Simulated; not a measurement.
# SiH₄ (singlet): inputs that go wrong at distance H1–H2 along a hydrogen transfer = 1.385 Å

1 input is run for SiH₄ (singlet) as typed; the log has to tell whether the result can be used and what must change.

Method: the settings change from run to run; program: unnamed code, Gaussian basis.

2 further runs of the same task are left out: 2 that didn't finish.

## Step 1: The system

The geometry derives from fragments relaxed apart (PBE0/def2-TZVP) and kept rigid, so it is no stationary point. A hydrogen atom is moved between rigid fragments.

5 atoms, charge 0, spin multiplicity 1.

Atoms are counted from 1 here; the program's logs count them from 0.

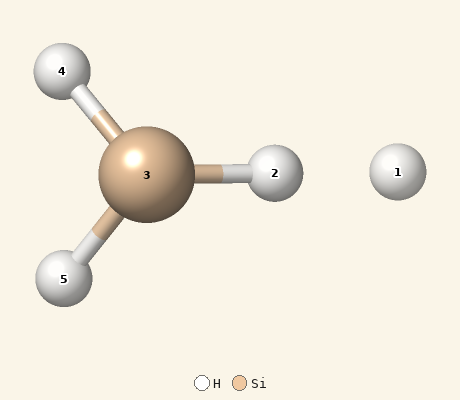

The geometry (hydrogen white, silicon light orange); atoms are numbered from 1 in the order of the file.

## Step 2: Attempt 1

in.yaml reads:

```yaml
crystal:
  periodic: [false, false, false]
  atoms:
    - {symbol: H, position_ang: [-2.729575, 0.054876, 0.000000]}
    - {symbol: H, position_ang: [-1.344575, 0.054876, 0.000000]}
    - {symbol: Si, position_ang: [0.095425, 0.054876, 0.000000]}
    - {symbol: H, position_ang: [0.707605, -0.819409, 1.090012]}
    - {symbol: H, position_ang: [0.707605, -0.819409, -1.090012]}
basis:
  gaussian: {orbitals: cc-pVDZ}
magnetization: {spin_polarized: false}
hamiltonian: {pseudopotentials: {relativity: none}}
correlation: {method: sc_nevpt2, electrons: outside_noble_gas}
```

Started as:

```console
> dft run in.yaml --threads 1 --pin off --events-out ev --progress --plain --max-ram 2393MiB
```

Standard output:

```text
Error: this correlation method needs an active space: name one as the reference
```

Wall time 0.03 s (1 thread of Intel Xeon Platinum 8259CL at 2.50GHz, shared host).

Diagnosis: The run was refused. This method needs an active space and has none. Cure: add an active_space block.

## Step 3: Summary

```tsv
attempt	level	ended	cause	time
1	'sc_nevpt2'/cc-pVDZ	refused	this method needs an active space and has none	0.03 s
```

1 refused.
